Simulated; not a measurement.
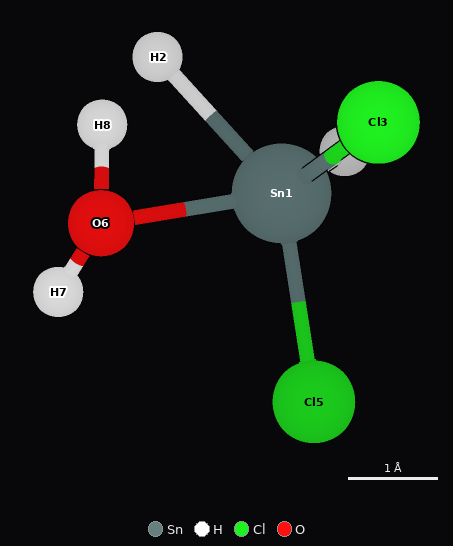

Fig. 1: The structure as given in the input (ball-and-stick view, seen at a tilt; atoms are numbered from 1 in the order of the input). Sticks mark near contacts. Bond lengths as drawn: Cl–Sn 2.35 to 2.39 Å, H–O 0.98 to 1.24 Å, H–Sn 1.73 to 2.10 Å and O–Sn 2.17 Å.

# Molecular dynamics of SnH₄Cl₂O (part 1 of 3)

The run: molecular dynamics of SnH₄Cl₂O. Method and program: RKS PBE-D4/def2-SVP.

It belongs to a series of runs on one base structure; here: dynamics from the highest image of the converged band. Figures and captions count atoms from 1; the log counts them from 0 in places.

### The input
```yaml
crystal:
  periodic: [false, false, false]
  atoms:
    - { symbol: Sn, position_ang: [0.119335, -0.282569, -0.153507] }
    - { symbol: H, position_ang: [0.77768, 0.275857, 1.761479] }
    - { symbol: Cl, position_ang: [2.024277, 0.345511, -1.378003] }
    - { symbol: H, position_ang: [-1.10394, 0.930993, -0.04706] }
    - { symbol: Cl, position_ang: [-0.998176, -1.950832, -1.451818] }
    - { symbol: O, position_ang: [0.817464, -1.820048, 1.206056] }
    - { symbol: H, position_ang: [0.232384, -2.58527, 1.400052] }
    - { symbol: H, position_ang: [0.826974, -0.763443, 1.849302] }
basis:
  gaussian: { orbitals: def2-SVP }
hamiltonian:
  xc: pbe
  dispersion: d4
md:
  timestep: 0.5
  n_steps: 200
  ensemble: nve
  temperature: 100.0
  initial_velocities: maxwell_boltzmann
  seed: 7235
```

Hardware: 2 threads of AMD EPYC (Zen 3), 192 GiB of memory available, shared host.

Run as:
```bash
dft run input.yaml --threads 2 --pin off --max-ram 3072MiB --backend cpu --events-out ev --progress --plain --runs-dir out
```

### What the program printed
```
Engine: dft, x86_64-unknown-linux-gnu
Functional definition: PBE
  parameter kappa = 0.804
  parameter beta = 0.06672455060314922
  exchange = pbe_x(kappa = kappa, mu = beta*pi^2/3)
  correlation = pbe_c(beta = beta)
1056 factors; their error is unknown
mean field evaluation 1: about -32961.6626 eV, gradient 5.4e1 eV
mean field evaluation 2: about -32893.5857 eV, gradient 1.7e2 eV
mean field evaluation 4: about -32966.6896 eV, gradient 1.5e1 eV
mean field evaluation 8: about -32967.2966 eV, gradient 2.8e-1 eV
mean field evaluation 16: about -32967.2600 eV, gradient 1.3e-4 eV
mean field -32967.25999957 eV, -1211.5244589728 hartree, gradient 4.5e-5 eV, S^2 0.000000; 0 other end points of the search recorded, 0 dependent functions left out
the calculation of the forces begins
reference -32967.26003786 eV, -1211.5244603799 hartree; 34, 34 occupied and 62, 62 virtual orbitals, 1056 factors
md step     0: t =     0.00 fs  T =   100.0 K  F+E_penalty+E_count = -32967.46891494 eV  E_kin = 0.077556 eV  conserved = -32967.39135894 eV  (27 SCF iters)
these checks for a lower state are left out or cut short: starts, cluster_reference, orbital_swaps, neighbouring_geometries, increment
1056 factors; their error is unknown
mean field -32967.25831031 eV, -1211.5243968936 hartree, gradient 6.7e-6 eV, S^2 0.000000; 0 other end points of the search recorded, 0 dependent functions left out
the calculation of the forces begins
reference -32967.25834865 eV, -1211.5243983027 hartree; 34, 34 occupied and 62, 62 virtual orbitals, 1056 factors
md step     1: t =     0.50 fs  T =    97.6 K  F+E_penalty+E_count = -32967.46701600 eV  E_kin = 0.075691 eV  conserved = -32967.39132481 eV  (30 SCF iters)
[... from here on the SCF iterations and repeated set-up lines of each step are left out, up to the last step ...]
md step     2: t =     1.00 fs  T =    91.4 K  F+E_penalty+E_count = -32967.46212037 eV  E_kin = 0.070882 eV  conserved = -32967.39123801 eV  (31 SCF iters)
md step     3: t =     1.50 fs  T =    83.1 K  F+E_penalty+E_count = -32967.45559024 eV  E_kin = 0.064455 eV  conserved = -32967.39113489 eV  (31 SCF iters)
md step     4: t =     2.00 fs  T =    74.8 K  F+E_penalty+E_count = -32967.44905439 eV  E_kin = 0.058003 eV  conserved = -32967.39105094 eV  (31 SCF iters)
md step     5: t =     2.50 fs  T =    68.1 K  F+E_penalty+E_count = -32967.44384681 eV  E_kin = 0.052837 eV  conserved = -32967.39101018 eV  (31 SCF iters)
md step     6: t =     3.00 fs  T =    63.9 K  F+E_penalty+E_count = -32967.44061785 eV  E_kin = 0.049597 eV  conserved = -32967.39102135 eV  (31 SCF iters)
md step     7: t =     3.50 fs  T =    62.0 K  F+E_penalty+E_count = -32967.43919304 eV  E_kin = 0.048116 eV  conserved = -32967.39107672 eV  (31 SCF iters)
md step     8: t =     4.00 fs  T =    61.3 K  F+E_penalty+E_count = -32967.43870209 eV  E_kin = 0.047549 eV  conserved = -32967.39115314 eV  (31 SCF iters)
md step     9: t =     4.50 fs  T =    60.3 K  F+E_penalty+E_count = -32967.43795589 eV  E_kin = 0.046740 eV  conserved = -32967.39121627 eV  (31 SCF iters)
md step    10: t =     5.00 fs  T =    57.7 K  F+E_penalty+E_count = -32967.43598791 eV  E_kin = 0.044756 eV  conserved = -32967.39123221 eV  (31 SCF iters)
md step    11: t =     5.50 fs  T =    53.4 K  F+E_penalty+E_count = -32967.43257677 eV  E_kin = 0.041392 eV  conserved = -32967.39118446 eV  (31 SCF iters)
md step    12: t =     6.00 fs  T =    48.2 K  F+E_penalty+E_count = -32967.42848667 eV  E_kin = 0.037398 eV  conserved = -32967.39108857 eV  (31 SCF iters)
md step    13: t =     6.50 fs  T =    44.1 K  F+E_penalty+E_count = -32967.42520567 eV  E_kin = 0.034213 eV  conserved = -32967.39099298 eV  (31 SCF iters)
md step    14: t =     7.00 fs  T =    42.9 K  F+E_penalty+E_count = -32967.42420061 eV  E_kin = 0.033247 eV  conserved = -32967.39095356 eV  (31 SCF iters)
md step    15: t =     7.50 fs  T =    45.2 K  F+E_penalty+E_count = -32967.42607036 eV  E_kin = 0.035073 eV  conserved = -32967.39099728 eV  (31 SCF iters)
md step    16: t =     8.00 fs  T =    50.3 K  F+E_penalty+E_count = -32967.43014062 eV  E_kin = 0.039039 eV  conserved = -32967.39110203 eV  (31 SCF iters)
md step    17: t =     8.50 fs  T =    56.2 K  F+E_penalty+E_count = -32967.43479544 eV  E_kin = 0.043584 eV  conserved = -32967.39121119 eV  (29 SCF iters)
md step    18: t =     9.00 fs  T =    60.7 K  F+E_penalty+E_count = -32967.43833220 eV  E_kin = 0.047062 eV  conserved = -32967.39127005 eV  (31 SCF iters)
md step    19: t =     9.50 fs  T =    62.6 K  F+E_penalty+E_count = -32967.43980442 eV  E_kin = 0.048550 eV  conserved = -32967.39125422 eV  (31 SCF iters)
md step    20: t =    10.00 fs  T =    62.2 K  F+E_penalty+E_count = -32967.43941719 eV  E_kin = 0.048243 eV  conserved = -32967.39117432 eV  (31 SCF iters)
md step    21: t =    10.50 fs  T =    61.0 K  F+E_penalty+E_count = -32967.43838543 eV  E_kin = 0.047323 eV  conserved = -32967.39106278 eV  (31 SCF iters)
md step    22: t =    11.00 fs  T =    61.2 K  F+E_penalty+E_count = -32967.43844250 eV  E_kin = 0.047487 eV  conserved = -32967.39095583 eV  (31 SCF iters)
md step    23: t =    11.50 fs  T =    65.0 K  F+E_penalty+E_count = -32967.44126434 eV  E_kin = 0.050381 eV  conserved = -32967.39088312 eV  (31 SCF iters)
md step    24: t =    12.00 fs  T =    73.7 K  F+E_penalty+E_count = -32967.44799757 eV  E_kin = 0.057136 eV  conserved = -32967.39086170 eV  (31 SCF iters)
md step    25: t =    12.50 fs  T =    87.8 K  F+E_penalty+E_count = -32967.45898834 eV  E_kin = 0.068093 eV  conserved = -32967.39089508 eV  (31 SCF iters)
md step    26: t =    13.00 fs  T =   106.7 K  F+E_penalty+E_count = -32967.47373731 eV  E_kin = 0.082764 eV  conserved = -32967.39097364 eV  (30 SCF iters)
md step    27: t =    13.50 fs  T =   128.9 K  F+E_penalty+E_count = -32967.49107211 eV  E_kin = 0.099995 eV  conserved = -32967.39107703 eV  (30 SCF iters)
md step    28: t =    14.00 fs  T =   152.5 K  F+E_penalty+E_count = -32967.50948640 eV  E_kin = 0.118305 eV  conserved = -32967.39118188 eV  (30 SCF iters)
md step    29: t =    14.50 fs  T =   175.7 K  F+E_penalty+E_count = -32967.52754891 eV  E_kin = 0.136294 eV  conserved = -32967.39125453 eV  (29 SCF iters)
md step    30: t =    15.00 fs  T =   197.6 K  F+E_penalty+E_count = -32967.54448120 eV  E_kin = 0.153277 eV  conserved = -32967.39120465 eV  (29 SCF iters)
md step    31: t =    15.50 fs  T =   219.3 K  F+E_penalty+E_count = -32967.56114936 eV  E_kin = 0.170108 eV  conserved = -32967.39104166 eV  (28 SCF iters)
md step    32: t =    16.00 fs  T =   242.9 K  F+E_penalty+E_count = -32967.57950280 eV  E_kin = 0.188416 eV  conserved = -32967.39108635 eV  (29 SCF iters)
md step    33: t =    16.50 fs  T =   268.3 K  F+E_penalty+E_count = -32967.59939793 eV  E_kin = 0.208079 eV  conserved = -32967.39131887 eV  (29 SCF iters)
md step    34: t =    17.00 fs  T =   292.6 K  F+E_penalty+E_count = -32967.61842402 eV  E_kin = 0.226909 eV  conserved = -32967.39151534 eV  (28 SCF iters)
md step    35: t =    17.50 fs  T =   313.4 K  F+E_penalty+E_count = -32967.63456914 eV  E_kin = 0.243041 eV  conserved = -32967.39152851 eV  (28 SCF iters)
md step    36: t =    18.00 fs  T =   331.6 K  F+E_penalty+E_count = -32967.64847434 eV  E_kin = 0.257175 eV  conserved = -32967.39129977 eV  (28 SCF iters)
md step    37: t =    18.50 fs  T =   352.3 K  F+E_penalty+E_count = -32967.66417120 eV  E_kin = 0.273218 eV  conserved = -32967.39095297 eV  (28 SCF iters)
md step    38: t =    19.00 fs  T =   382.1 K  F+E_penalty+E_count = -32967.68710174 eV  E_kin = 0.296337 eV  conserved = -32967.39076437 eV  (28 SCF iters, 3 dispersion substeps)
md step    39: t =    19.50 fs  T =   424.4 K  F+E_penalty+E_count = -32967.72009334 eV  E_kin = 0.329172 eV  conserved = -32967.39092087 eV  (28 SCF iters, 3 dispersion substeps)
md step    40: t =    20.00 fs  T =   476.3 K  F+E_penalty+E_count = -32967.76072928 eV  E_kin = 0.369406 eV  conserved = -32967.39132363 eV  (29 SCF iters, 3 dispersion substeps)
md step    41: t =    20.50 fs  T =   530.1 K  F+E_penalty+E_count = -32967.80280985 eV  E_kin = 0.411114 eV  conserved = -32967.39169538 eV  (29 SCF iters, 3 dispersion substeps)
md step    42: t =    21.00 fs  T =   578.5 K  F+E_penalty+E_count = -32967.84046139 eV  E_kin = 0.448624 eV  conserved = -32967.39183727 eV  (29 SCF iters, 3 dispersion substeps)
md step    43: t =    21.50 fs  T =   618.3 K  F+E_penalty+E_count = -32967.87127432 eV  E_kin = 0.479532 eV  conserved = -32967.39174239 eV  (28 SCF iters, 3 dispersion substeps)
md step    44: t =    22.00 fs  T =   651.3 K  F+E_penalty+E_count = -32967.89661436 eV  E_kin = 0.505085 eV  conserved = -32967.39152906 eV  (28 SCF iters, 3 dispersion substeps)
md step    45: t =    22.50 fs  T =   681.3 K  F+E_penalty+E_count = -32967.91968351 eV  E_kin = 0.528366 eV  conserved = -32967.39131735 eV  (28 SCF iters, 3 dispersion substeps)
md step    46: t =    23.00 fs  T =   712.0 K  F+E_penalty+E_count = -32967.94334273 eV  E_kin = 0.552200 eV  conserved = -32967.39114309 eV  (28 SCF iters, 3 dispersion substeps)
md step    47: t =    23.50 fs  T =   746.2 K  F+E_penalty+E_count = -32967.96974564 eV  E_kin = 0.578742 eV  conserved = -32967.39100328 eV  (28 SCF iters, 3 dispersion substeps)
md step    48: t =    24.00 fs  T =   786.4 K  F+E_penalty+E_count = -32968.00080932 eV  E_kin = 0.609883 eV  conserved = -32967.39092660 eV  (28 SCF iters, 3 dispersion substeps)
md step    49: t =    24.50 fs  T =   834.2 K  F+E_penalty+E_count = -32968.03791734 eV  E_kin = 0.646940 eV  conserved = -32967.39097715 eV  (28 SCF iters, 3 dispersion substeps)
md step    50: t =    25.00 fs  T =   889.2 K  F+E_penalty+E_count = -32968.08087873 eV  E_kin = 0.689628 eV  conserved = -32967.39125059 eV  (28 SCF iters, 3 dispersion substeps)
md step    51: t =    25.50 fs  T =   946.7 K  F+E_penalty+E_count = -32968.12599042 eV  E_kin = 0.734232 eV  conserved = -32967.39175810 eV  (28 SCF iters, 3 dispersion substeps)
md step    52: t =    26.00 fs  T =   997.3 K  F+E_penalty+E_count = -32968.16570758 eV  E_kin = 0.773441 eV  conserved = -32967.39226630 eV  (28 SCF iters, 3 dispersion substeps)
md step    53: t =    26.50 fs  T =  1032.0 K  F+E_penalty+E_count = -32968.19278712 eV  E_kin = 0.800408 eV  conserved = -32967.39237878 eV  (29 SCF iters, 3 dispersion substeps)
md step    54: t =    27.00 fs  T =  1050.4 K  F+E_penalty+E_count = -32968.20646264 eV  E_kin = 0.814612 eV  conserved = -32967.39185034 eV  (28 SCF iters, 3 dispersion substeps)
md step    55: t =    27.50 fs  T =  1063.1 K  F+E_penalty+E_count = -32968.21549630 eV  E_kin = 0.824502 eV  conserved = -32967.39099474 eV  (28 SCF iters, 3 dispersion substeps)
md step    56: t =    28.00 fs  T =  1086.1 K  F+E_penalty+E_count = -32968.23296190 eV  E_kin = 0.842362 eV  conserved = -32967.39059941 eV  (27 SCF iters, 3 dispersion substeps)
md step    57: t =    28.50 fs  T =  1126.5 K  F+E_penalty+E_count = -32968.26478496 eV  E_kin = 0.873706 eV  conserved = -32967.39107893 eV  (28 SCF iters, 3 dispersion substeps)
md step    58: t =    29.00 fs  T =  1175.9 K  F+E_penalty+E_count = -32968.30391270 eV  E_kin = 0.911965 eV  conserved = -32967.39194782 eV  (27 SCF iters, 3 dispersion substeps)
md step    59: t =    29.50 fs  T =  1218.1 K  F+E_penalty+E_count = -32968.33715924 eV  E_kin = 0.944703 eV  conserved = -32967.39245589 eV  (27 SCF iters, 3 dispersion substeps)
md step    60: t =    30.00 fs  T =  1242.8 K  F+E_penalty+E_count = -32968.35623527 eV  E_kin = 0.963882 eV  conserved = -32967.39235321 eV  (27 SCF iters, 3 dispersion substeps)
md step    61: t =    30.50 fs  T =  1250.9 K  F+E_penalty+E_count = -32968.36203538 eV  E_kin = 0.970152 eV  conserved = -32967.39188340 eV  (27 SCF iters, 3 dispersion substeps)
md step    62: t =    31.00 fs  T =  1250.7 K  F+E_penalty+E_count = -32968.36139184 eV  E_kin = 0.969992 eV  conserved = -32967.39139958 eV  (27 SCF iters, 3 dispersion substeps)
md step    63: t =    31.50 fs  T =  1251.2 K  F+E_penalty+E_count = -32968.36147343 eV  E_kin = 0.970366 eV  conserved = -32967.39110783 eV  (27 SCF iters, 3 dispersion substeps)
md step    64: t =    32.00 fs  T =  1257.6 K  F+E_penalty+E_count = -32968.36638794 eV  E_kin = 0.975349 eV  conserved = -32967.39103926 eV  (27 SCF iters, 3 dispersion substeps)
md step    65: t =    32.50 fs  T =  1271.1 K  F+E_penalty+E_count = -32968.37698109 eV  E_kin = 0.985803 eV  conserved = -32967.39117823 eV  (27 SCF iters, 3 dispersion substeps)
md step    66: t =    33.00 fs  T =  1289.1 K  F+E_penalty+E_count = -32968.39130233 eV  E_kin = 0.999777 eV  conserved = -32967.39152486 eV  (27 SCF iters, 3 dispersion substeps)
md step    67: t =    33.50 fs  T =  1305.2 K  F+E_penalty+E_count = -32968.40430689 eV  E_kin = 1.012271 eV  conserved = -32967.39203565 eV  (27 SCF iters, 3 dispersion substeps)
md step    68: t =    34.00 fs  T =  1309.8 K  F+E_penalty+E_count = -32968.40829857 eV  E_kin = 1.015800 eV  conserved = -32967.39249906 eV  (27 SCF iters, 3 dispersion substeps)
md step    69: t =    34.50 fs  T =  1294.6 K  F+E_penalty+E_count = -32968.39657473 eV  E_kin = 1.004024 eV  conserved = -32967.39255075 eV  (27 SCF iters, 3 dispersion substeps)
md step    70: t =    35.00 fs  T =  1260.1 K  F+E_penalty+E_count = -32968.36920952 eV  E_kin = 0.977273 eV  conserved = -32967.39193635 eV  (27 SCF iters, 3 dispersion substeps)
md step    71: t =    35.50 fs  T =  1218.9 K  F+E_penalty+E_count = -32968.33631325 eV  E_kin = 0.945358 eV  conserved = -32967.39095496 eV  (27 SCF iters, 3 dispersion substeps)
md step    72: t =    36.00 fs  T =  1189.4 K  F+E_penalty+E_count = -32968.31288485 eV  E_kin = 0.922417 eV  conserved = -32967.39046799 eV  (27 SCF iters, 3 dispersion substeps)
md step    73: t =    36.50 fs  T =  1180.0 K  F+E_penalty+E_count = -32968.30618540 eV  E_kin = 0.915195 eV  conserved = -32967.39099047 eV  (28 SCF iters, 3 dispersion substeps)
md step    74: t =    37.00 fs  T =  1181.8 K  F+E_penalty+E_count = -32968.30853552 eV  E_kin = 0.916548 eV  conserved = -32967.39198793 eV  (27 SCF iters, 3 dispersion substeps)
md step    75: t =    37.50 fs  T =  1176.3 K  F+E_penalty+E_count = -32968.30486427 eV  E_kin = 0.912305 eV  conserved = -32967.39255946 eV  (27 SCF iters, 3 dispersion substeps)
md step    76: t =    38.00 fs  T =  1152.1 K  F+E_penalty+E_count = -32968.28589056 eV  E_kin = 0.893505 eV  conserved = -32967.39238513 eV  (27 SCF iters, 3 dispersion substeps)
md step    77: t =    38.50 fs  T =  1111.2 K  F+E_penalty+E_count = -32968.25352945 eV  E_kin = 0.861780 eV  conserved = -32967.39174941 eV  (27 SCF iters, 3 dispersion substeps)
md step    78: t =    39.00 fs  T =  1065.2 K  F+E_penalty+E_count = -32968.21716878 eV  E_kin = 0.826090 eV  conserved = -32967.39107912 eV  (28 SCF iters, 3 dispersion substeps)
md step    79: t =    39.50 fs  T =  1026.8 K  F+E_penalty+E_count = -32968.18699549 eV  E_kin = 0.796348 eV  conserved = -32967.39064736 eV  (27 SCF iters, 3 dispersion substeps)
md step    80: t =    40.00 fs  T =  1004.4 K  F+E_penalty+E_count = -32968.16947003 eV  E_kin = 0.778934 eV  conserved = -32967.39053615 eV  (27 SCF iters, 3 dispersion substeps)
md step    81: t =    40.50 fs  T =   999.9 K  F+E_penalty+E_count = -32968.16620254 eV  E_kin = 0.775458 eV  conserved = -32967.39074453 eV  (26 SCF iters, 3 dispersion substeps)
md step    82: t =    41.00 fs  T =  1009.4 K  F+E_penalty+E_count = -32968.17412185 eV  E_kin = 0.782881 eV  conserved = -32967.39124113 eV  (27 SCF iters, 3 dispersion substeps)
md step    83: t =    41.50 fs  T =  1023.6 K  F+E_penalty+E_count = -32968.18573818 eV  E_kin = 0.793837 eV  conserved = -32967.39190158 eV  (27 SCF iters, 3 dispersion substeps)
md step    84: t =    42.00 fs  T =  1029.7 K  F+E_penalty+E_count = -32968.19100417 eV  E_kin = 0.798585 eV  conserved = -32967.39241959 eV  (27 SCF iters, 3 dispersion substeps)
md step    85: t =    42.50 fs  T =  1018.6 K  F+E_penalty+E_count = -32968.18240347 eV  E_kin = 0.790022 eV  conserved = -32967.39238134 eV  (26 SCF iters, 3 dispersion substeps)
md step    86: t =    43.00 fs  T =   992.5 K  F+E_penalty+E_count = -32968.16130734 eV  E_kin = 0.769710 eV  conserved = -32967.39159704 eV  (27 SCF iters, 3 dispersion substeps)
md step    87: t =    43.50 fs  T =   966.6 K  F+E_penalty+E_count = -32968.14018035 eV  E_kin = 0.749644 eV  conserved = -32967.39053636 eV  (27 SCF iters, 3 dispersion substeps)
md step    88: t =    44.00 fs  T =   960.4 K  F+E_penalty+E_count = -32968.13498722 eV  E_kin = 0.744820 eV  conserved = -32967.39016693 eV  (27 SCF iters, 3 dispersion substeps)
md step    89: t =    44.50 fs  T =   980.3 K  F+E_penalty+E_count = -32968.15115794 eV  E_kin = 0.760261 eV  conserved = -32967.39089725 eV  (27 SCF iters, 3 dispersion substeps)
md step    90: t =    45.00 fs  T =  1013.3 K  F+E_penalty+E_count = -32968.17787683 eV  E_kin = 0.785846 eV  conserved = -32967.39203119 eV  (27 SCF iters, 3 dispersion substeps)
md step    91: t =    45.50 fs  T =  1038.3 K  F+E_penalty+E_count = -32968.19793157 eV  E_kin = 0.805286 eV  conserved = -32967.39264584 eV  (27 SCF iters, 3 dispersion substeps)
md step    92: t =    46.00 fs  T =  1043.0 K  F+E_penalty+E_count = -32968.20135654 eV  E_kin = 0.808878 eV  conserved = -32967.39247836 eV  (28 SCF iters, 3 dispersion substeps)
md step    93: t =    46.50 fs  T =  1029.2 K  F+E_penalty+E_count = -32968.19005943 eV  E_kin = 0.798220 eV  conserved = -32967.39183986 eV  (27 SCF iters, 3 dispersion substeps)
md step    94: t =    47.00 fs  T =  1008.9 K  F+E_penalty+E_count = -32968.17360819 eV  E_kin = 0.782457 eV  conserved = -32967.39115164 eV  (27 SCF iters, 3 dispersion substeps)
md step    95: t =    47.50 fs  T =   995.3 K  F+E_penalty+E_count = -32968.16260892 eV  E_kin = 0.771923 eV  conserved = -32967.39068629 eV  (27 SCF iters, 3 dispersion substeps)
md step    96: t =    48.00 fs  T =   997.6 K  F+E_penalty+E_count = -32968.16423117 eV  E_kin = 0.773679 eV  conserved = -32967.39055181 eV  (28 SCF iters, 3 dispersion substeps)
md step    97: t =    48.50 fs  T =  1018.4 K  F+E_penalty+E_count = -32968.18058481 eV  E_kin = 0.789804 eV  conserved = -32967.39078070 eV  (27 SCF iters, 3 dispersion substeps)
md step    98: t =    49.00 fs  T =  1053.3 K  F+E_penalty+E_count = -32968.20824028 eV  E_kin = 0.816894 eV  conserved = -32967.39134654 eV  (27 SCF iters, 3 dispersion substeps)
md step    99: t =    49.50 fs  T =  1091.3 K  F+E_penalty+E_count = -32968.23848790 eV  E_kin = 0.846402 eV  conserved = -32967.39208606 eV  (28 SCF iters, 3 dispersion substeps)
md step   100: t =    50.00 fs  T =  1118.4 K  F+E_penalty+E_count = -32968.26000093 eV  E_kin = 0.867368 eV  conserved = -32967.39263275 eV  (27 SCF iters, 3 dispersion substeps)
md step   101: t =    50.50 fs  T =  1124.7 K  F+E_penalty+E_count = -32968.26482256 eV  E_kin = 0.872283 eV  conserved = -32967.39253972 eV  (27 SCF iters, 3 dispersion substeps)
md step   102: t =    51.00 fs  T =  1113.2 K  F+E_penalty+E_count = -32968.25502393 eV  E_kin = 0.863346 eV  conserved = -32967.39167779 eV  (28 SCF iters, 3 dispersion substeps)
md step   103: t =    51.50 fs  T =  1100.2 K  F+E_penalty+E_count = -32968.24392586 eV  E_kin = 0.853281 eV  conserved = -32967.39064445 eV  (28 SCF iters, 3 dispersion substeps)
md step   104: t =    52.00 fs  T =  1104.2 K  F+E_penalty+E_count = -32968.24680274 eV  E_kin = 0.856407 eV  conserved = -32967.39039554 eV  (27 SCF iters, 3 dispersion substeps)
```

Cost: the PBE-D4/def2-SVP dynamics run behind this (8 atoms in its input) needed 4 min (wall time) on 2 threads of AMD EPYC 7R43 (Zen 3). The machine was shared with other jobs. The program was a development build.
